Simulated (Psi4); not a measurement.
Single-point calculation, with input and output: AlNH₄

The run: single-point calculation of AlNH₄ (AlH2(NH2)). Method and program: CCSD(T)/cc-pVTZ, RHF (Psi4 1.11).

The geometry was optimised with B3LYP/def2-SVP.

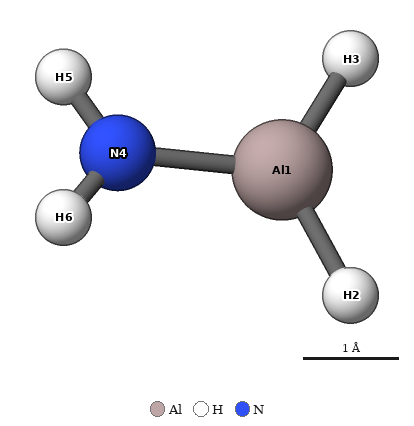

*The structure as given in the input (ball-and-stick view, seen at a tilt; atoms are numbered from 1 in the order of the input). Sticks mark near contacts.*

Bond lengths as drawn: Al–H 1.58 Å, Al–N 1.78 Å and H–N 1.02 Å.

### Key numbers

| quantity | value |
| --- | --- |
| outcome | converged |
| total energy | −299.095105 hartree |
| SCF energy | −298.752970 hartree |
| MP2 energy | −299.060261 hartree |
| CCSD energy | −299.084413 hartree |
| correlation energy | −0.342136 hartree |
| (T) correction | −0.010693 hartree |
| basis functions | 120 |
| T1 diagnostic | 0.011 |
| HOMO of the SCF reference | −10.85 eV |
| LUMO of the SCF reference | 1.94 eV |
| hardware | 1 thread of Intel Xeon @ 2.60GHz (Ice Lake), 24 GiB of memory available, shared host |
| wall time | 50 s |
| peak memory | 1.5 GiB |

### Input file (run.py)
```python
import psi4

psi4.set_memory('1600 MB')
psi4.set_num_threads(1)
psi4.core.set_output_file('psi4.out', False)

with open('alh4n.xyz') as f:
    atoms = ''.join(f.readlines()[2:])
molecule = psi4.geometry('0 1\n' + atoms + '')

psi4.set_options(dict(basis='cc-pVTZ', scf_type='pk', freeze_core=True))

e, wfn = psi4.energy("ccsd(t)", molecule=molecule, return_wfn=True)
print(f'ccsd(t) energy: {e:.10f} Eh')
```

### File alh4n.xyz
```
6
AlH4N
Al     0.411440     0.712036     0.005055
H      1.879432     0.713169     0.597179
H     -0.318280     1.990885    -0.576076
N     -0.475250    -0.825692    -0.008144
H     -1.419913    -0.953934    -0.360204
H     -0.115479    -1.711625     0.336067
```

Run as:
```bash
python run.py
```

### Output
```
=> Loading Basis Set <=

    Name: CC-PVTZ
    Role: ORBITAL
    Keyword: BASIS

         ---------------------------------------------------------
                                   SCF
                              RHF Reference
                        1 Threads,   1525 MiB Core
         ---------------------------------------------------------

  ==> Geometry <==

    Molecular point group: c1
    Full point group: C1

    Geometry (in Angstrom), charge = 0, multiplicity = 1:

       Center              X                  Y                   Z               Mass
    ------------   -----------------  -----------------  -----------------  -----------------
         AL           0.312091023151     0.541243132376     0.004626420409    26.981538530000
         H            1.780083023151     0.542376132376     0.596750420409     1.007825032230
         H           -0.417628976849     1.820092132376    -0.576504579591     1.007825032230
         N           -0.574598976849    -0.996484867624    -0.008572579591    14.003074004430
         H           -1.519261976849    -1.124726867624    -0.360632579591     1.007825032230
         H           -0.214827976849    -1.882417867624     0.335638420409     1.007825032230

  Running in c1 symmetry.

  Rotational constants: A =      3.15615  B =      0.43355  C =      0.38119 [cm^-1]
  Rotational constants: A =  94618.98353  B =  12997.64403  C =  11427.82401 [MHz]
  Nuclear repulsion =   52.303238848860516

  Charge       = 0
  Multiplicity = 1
  Electrons    = 24
  Nalpha       = 12
  Nbeta        = 12

  ==> Algorithm <==

  SCF Algorithm Type is PK.
  DIIS enabled.
  MOM disabled.
  Fractional occupation disabled.
  Guess Type is SAD.
  Energy threshold   = 1.00e-08
  Density threshold  = 1.00e-08
  Integral threshold = 1.00e-12

  ==> Primary Basis <==

  Basis Set: CC-PVTZ
    Blend: CC-PVTZ
    Number of shells: 46
    Number of basis functions: 120
    Number of Cartesian functions: 134
    Spherical Harmonics?: true
    Max angular momentum: 3

  ==> Integral Setup <==

  Using in-core PK algorithm.
   Calculation information:
      Number of atoms:                   6
      Number of AO shells:              46
      Number of primitives:            118
      Number of atomic orbitals:       134
      Number of basis functions:       120

      Integral cutoff                 1.00e-12
      Number of threads:                 1

  Performing in-core PK
  Using 52714860 doubles for integral storage.
  We computed 563503 shell quartets total.
  Whereas there are 584821 unique shell quartets.

  ==> DiskJK: Disk-Based J/K Matrices <==

    J tasked:                  Yes
    K tasked:                  Yes
    wK tasked:                  No
    Memory [MiB]:             1144
    Schwarz Cutoff:          1E-12

  Minimum eigenvalue in the overlap matrix is 1.6546681627E-03.
  Reciprocal condition number of the overlap matrix is 2.7301408323E-04.
    Using symmetric orthogonalization.

  ==> Pre-Iterations <==

  SCF Guess: Superposition of Atomic Densities via on-the-fly atomic UHF (no occupation information).

   -------------------------
    Irrep   Nso     Nmo
   -------------------------
     A        120     120
   -------------------------
    Total     120     120
   -------------------------

  ==> Iterations <==

                        Total Energy        Delta E     RMS |[F,P]|

   @RHF iter SAD:  -297.85314308802856   -2.97853e+02   0.00000e+00
   @RHF iter   1:  -298.64030007493068   -7.87157e-01   4.20718e-03 ADIIS/DIIS
   @RHF iter   2:  -298.71195861580111   -7.16585e-02   2.63441e-03 ADIIS/DIIS
   @RHF iter   3:  -298.75222122581579   -4.02626e-02   2.32326e-04 ADIIS/DIIS
   @RHF iter   4:  -298.75292903083823   -7.07805e-04   5.66894e-05 DIIS
   @RHF iter   5:  -298.75296723233527   -3.82015e-05   1.14528e-05 DIIS
   @RHF iter   6:  -298.75296943736902   -2.20503e-06   2.05007e-06 DIIS
   @RHF iter   7:  -298.75296954851569   -1.11147e-07   6.78978e-07 DIIS
   @RHF iter   8:  -298.75296956043189   -1.19162e-08   1.81519e-07 DIIS
   @RHF iter   9:  -298.75296956138163   -9.49740e-10   3.76285e-08 DIIS
   @RHF iter  10:  -298.75296956141699   -3.53566e-11   7.36534e-09 DIIS
  Energy and wave function converged.

  ==> Post-Iterations <==

    Orbital Energies [Eh]
    ---------------------

    Doubly Occupied:

       1A    -58.455890     2A    -15.524600     3A     -4.872271
       4A     -3.187618     5A     -3.185595     6A     -3.185349
       7A     -1.101074     8A     -0.631776     9A     -0.597533
      10A     -0.482514    11A     -0.423481    12A     -0.398894

    Virtual:

      13A      0.071431    14A      0.116402    15A      0.144630
      16A      0.161545    17A      0.198550    18A      0.232270
      19A      0.236549    20A      0.265969    21A      0.297268
      22A      0.314094    23A      0.322243    24A      0.358704
      25A      0.370416    26A      0.422629    27A      0.508094
      28A      0.564883    29A      0.605170    30A      0.641874
      31A      0.667208    32A      0.722670    33A      0.725954
      34A      0.755866    35A      0.796926    36A      0.838815
      37A      0.842282    38A      0.881351    39A      0.909569
      40A      0.940167    41A      0.962756    42A      0.969789
      43A      0.972768    44A      1.008317    45A      1.033136
      46A      1.139271    47A      1.174710    48A      1.177389
      49A      1.205330    50A      1.255881    51A      1.310980
      52A      1.345662    53A      1.347380    54A      1.402519
      55A      1.495112    56A      1.632814    57A      1.636331
      58A      1.669620    59A      1.730908    60A      1.774872
      61A      1.805972    62A      1.965780    63A      2.001379
      64A      2.083389    65A      2.378724    66A      2.418120
      67A      2.447001    68A      2.751310    69A      2.971735
      70A      3.049203    71A      3.219935    72A      3.283238
      73A      3.318435    74A      3.441529    75A      3.465752
      76A      3.534608    77A      3.559475    78A      3.562260
      79A      3.622162    80A      3.627493    81A      3.674311
      82A      3.723158    83A      3.747423    84A      3.752898
      85A      3.777478    86A      3.879168    87A      3.891074
      88A      4.018188    89A      4.048611    90A      4.069902
      91A      4.080476    92A      4.128842    93A      4.190724
      94A      4.226879    95A      4.256400    96A      4.279511
      97A      4.296090    98A      4.299650    99A      4.418012
     100A      4.438546   101A      4.478258   102A      4.572057
     103A      4.624511   104A      4.712771   105A      4.718284
     106A      4.806857   107A      4.917011   108A      4.925559
     109A      5.143283   110A      5.227866   111A      5.400699
     112A      5.795260   113A      5.924330   114A      6.034109
     115A      6.047498   116A      6.091708   117A      6.282185
     118A      6.454516   119A      7.326803   120A     12.336198

    Final Occupation by Irrep:
              A
    DOCC [    12 ]
    NA   [    12 ]
    NB   [    12 ]

  @RHF Final Energy:  -298.75296956141699

   => Energetics <=

    Nuclear Repulsion Energy =             52.3032388488605164
    One-Electron Energy =                -518.0192255412556506
    Two-Electron Energy =                 166.9630171309781872
    Total Energy =                       -298.7529695614169327

Computation Completed

Properties will be evaluated at   0.000000,   0.000000,   0.000000 [a0]

Properties computed using the SCF density matrix

 Multipole Moments:

 ------------------------------------------------------------------------------------
     Multipole            Electronic (a.u.)      Nuclear  (a.u.)        Total (a.u.)
 ------------------------------------------------------------------------------------

 L = 1.  Multiply by 2.5417464519 to convert [e a0] to [Debye]
 Dipole X            :          0.4182760           -0.6361677           -0.2178916
 Dipole Y            :          0.7260050           -1.1034296           -0.3774246
 Dipole Z            :          0.0058765           -0.0087171           -0.0028406
 Magnitude           :                                                    0.4358144

 ------------------------------------------------------------------------------------

	total time  =          6 seconds =       0.10 minutes
 MINTS: Wrapper to libmints.

   Calculation information:
      Number of threads:                 1
      Number of atoms:                   6
      Number of AO shells:              46
      Number of SO shells:              46
      Number of primitives:            118
      Number of atomic orbitals:       134
      Number of basis functions:       120

      Number of irreps:                  1
      Integral cutoff                 1.00e-12
      Number of functions per irrep: [ 120 ]

 OEINTS: Overlap, kinetic, potential, dipole, and quadrupole integrals
         stored in file 35.

      Computing two-electron integrals...done
      Computed 24523875 non-zero two-electron integrals.
        Stored in file 33.

	Wfn Parameters:
	--------------------
	Wavefunction         = CCSD_T
	Number of irreps     = 1
	Number of MOs        = 120
	Number of active MOs = 114
	AO-Basis             = NONE
	Semicanonical        = false
	Reference            = RHF
	Print Level          = 1

	IRREP	# MOs	# FZDC	# DOCC	# SOCC	# VIRT	# FZVR
	-----	-----	------	------	------	------	------
	 A	   120	    6	    6	    0	    108	    0
	Transforming integrals...
	IWL integrals will be deleted.
	(OO|OO)...
	Presorting SO-basis two-electron integrals.
	Sorting File: SO Ints (nn|nn) nbuckets = 1
	Constructing frozen core operators
	Starting first half-transformation.
	Sorting half-transformed integrals.
	First half integral transformation complete.
	Starting second half-transformation.
	Two-electron integral transformation complete.
	(OO|OV)...
	Starting second half-transformation.
	Two-electron integral transformation complete.
	(OO|VV)...
	Starting second half-transformation.
	Two-electron integral transformation complete.
	(OV|OO)...
	Starting first half-transformation.
	Sorting half-transformed integrals.
	First half integral transformation complete.
	Starting second half-transformation.
	Two-electron integral transformation complete.
	(OV|OV)...
	Starting second half-transformation.
	Two-electron integral transformation complete.
	(OV|VV)...
	Starting second half-transformation.
	Two-electron integral transformation complete.
	(VV|OO)...
	Starting first half-transformation.
	Sorting half-transformed integrals.
	First half integral transformation complete.
	Starting second half-transformation.
	Two-electron integral transformation complete.
	(VV|OV)...
	Starting second half-transformation.
	Two-electron integral transformation complete.
	(VV|VV)...
	Starting second half-transformation.
	Two-electron integral transformation complete.
	Frozen core energy     =   -321.11938072939159

	Size of irrep 0 of <ab|cd> integrals:    136.049 (MW) /   1088.391 (MB)
	Total:                                   136.049 (MW) /   1088.391 (MB)

	Size of irrep 0 of <ia|bc> integrals:      7.558 (MW) /     60.466 (MB)
	Total:                                     7.558 (MW) /     60.466 (MB)

	Size of irrep 0 of tijab amplitudes:       0.420 (MW) /      3.359 (MB)
	Total:                                     0.420 (MW) /      3.359 (MB)

	Nuclear Rep. energy          =     52.30323884886052
	SCF energy                   =   -298.75296956141699
	One-electron energy          =    -52.60311130827554
	Two-electron energy          =     22.66628362738626
	Reference energy             =   -298.75296956142034

	total time  =         18 seconds =       0.30 minutes
            **************************
            *                        *
            *        CCENERGY        *
            *                        *
            **************************

    Nuclear Rep. energy (wfn)     =   52.303238848860516
    SCF energy          (wfn)     = -298.752969561416990
    Reference energy    (file100) = -298.752969561420343

    Input parameters:
    -----------------
    Wave function   =     CCSD_T
    Reference wfn   =     RHF
    Brueckner       =     No
    Memory (Mbytes) =     1600.0
    Maxiter         =     50
    R_Convergence   =     1.0e-07
    E_Convergence   =     1.0e-06
    Restart         =     Yes
    DIIS            =     Yes
    AO Basis        =     NONE
    ABCD            =     NEW
    Cache Level     =     2
    Cache Type      =     LOW
    Print Level     =     1
    Num. of threads =     1
    # Amps to Print =     10
    Print MP2 Amps? =     No
    Analyze T2 Amps =     No
    Print Pair Ener =     No
    Local CC        =     No
    SCS-MP2         =     False
    SCSN-MP2        =     False
    SCS-CCSD        =     False

MP2 correlation energy -0.3072910099333767
                Solving CC Amplitude Equations
                ------------------------------
  Iter             Energy              RMS        T1Diag      D1Diag    New D1Diag    D2Diag
  ----     ---------------------    ---------   ----------  ----------  ----------   --------
     0        -0.307291009933377    0.000e+00    0.000000    0.000000    0.000000    0.131850
     1        -0.320655075428953    5.493e-02    0.007566    0.019194    0.019194    0.141382
     2        -0.330110254353300    1.956e-02    0.008605    0.021566    0.021566    0.151462
     3        -0.331495816602000    7.848e-03    0.010346    0.027283    0.027283    0.154877
     4        -0.331380564126582    2.535e-03    0.010938    0.029251    0.029251    0.155306
     5        -0.331447784430789    1.240e-03    0.011348    0.030845    0.030845    0.155384
     6        -0.331450821806709    3.705e-04    0.011473    0.031388    0.031388    0.155342
     7        -0.331443189571452    1.120e-04    0.011490    0.031489    0.031489    0.155329
     8        -0.331443331085130    4.075e-05    0.011498    0.031539    0.031539    0.155330
     9        -0.331443310743462    9.853e-06    0.011499    0.031544    0.031544    0.155329
    10        -0.331443053300270    3.309e-06    0.011499    0.031545    0.031545    0.155329
    11        -0.331443174706708    1.213e-06    0.011499    0.031545    0.031545    0.155328
    12        -0.331443168615911    3.522e-07    0.011499    0.031545    0.031545    0.155328
    13        -0.331443182032275    1.119e-07    0.011499    0.031545    0.031545    0.155328
    14        -0.331443183857335    3.222e-08    0.011499    0.031545    0.031545    0.155328

    Iterations converged.

    Largest TIA Amplitudes:
              5   0         0.0289833483
              3   6        -0.0078520837
              5  11         0.0075993979
              4   8        -0.0070875343
              2   4        -0.0068820248
              3   2         0.0067912856
              2   1         0.0064498733
              2   2         0.0050935693
              1  44        -0.0045290392
              5   9        -0.0044438785

    Largest TIjAb Amplitudes:
      4   4   2   2        -0.0337161269
      5   5  19  19        -0.0312246260
      5   5   0   0        -0.0283736667
      4   4   2  14        -0.0275246896
      4   4  14   2        -0.0275246896
      4   4  14  14        -0.0273521635
      1   1  18  18        -0.0249964960
      5   5   0  11        -0.0225738645
      5   5  11   0        -0.0225738645
      5   5  11  11        -0.0218351615

    SCF energy       (wfn)                    = -298.752969561416990
    Reference energy (file100)                = -298.752969561420343

    Opposite-spin MP2 correlation energy      =   -0.246041803738687
    Same-spin MP2 correlation energy          =   -0.061249206194689
    Singles MP2 correlation energy            =   -0.000000000000000
    MP2 correlation energy                    =   -0.307291009933377
      * MP2 total energy                      = -299.060260571353695

    Opposite-spin CCSD correlation energy     =   -0.275576017039318
    Same-spin CCSD correlation energy         =   -0.055867166818017
    Singles CCSD correlation energy           =    0.000000000000000
    CCSD correlation energy                   =   -0.331443183857335
      * CCSD total energy                     = -299.084412745277689

            **************************
            *                        *
            *        CCTRIPLES       *
            *                        *
            **************************

    Wave function   =    CCSD_T
    Reference wfn   =      RHF

    Nuclear Rep. energy (wfn)                =   52.303238848860516
    SCF energy          (wfn)                = -298.752969561416990
    Reference energy    (file100)            = -298.752969561420343
    CCSD energy         (file100)            =   -0.331443183857335
    Total CCSD energy   (file100)            = -299.084412745277689

    Number of ijk index combinations:               56
    Approx. words needed per explicit thread:         5038848
    Number of threads for explicit ijk threading:    1

    MKL num_threads set to 1 for explicit threading.

    (T) energy                                =   -0.010692624306813
      * CCSD(T) total energy                  = -299.095105369584473
```

### Standard output
```
ccsd(t) energy: -299.0951053696 Eh
```

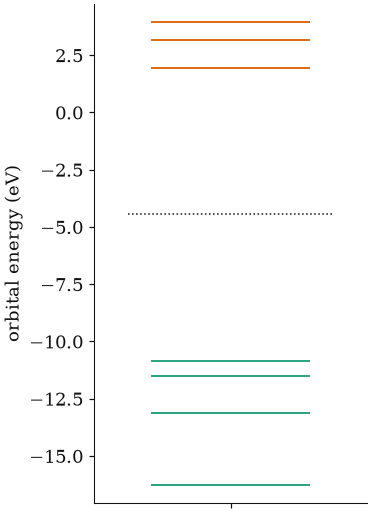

*Orbital energies near the frontier (SCF reference); the dotted line parts filled from empty levels, and levels within 0.02 eV of each other stand side by side.*

Highest filled −10.85 eV, lowest empty 1.94 eV, 12.79 eV apart.
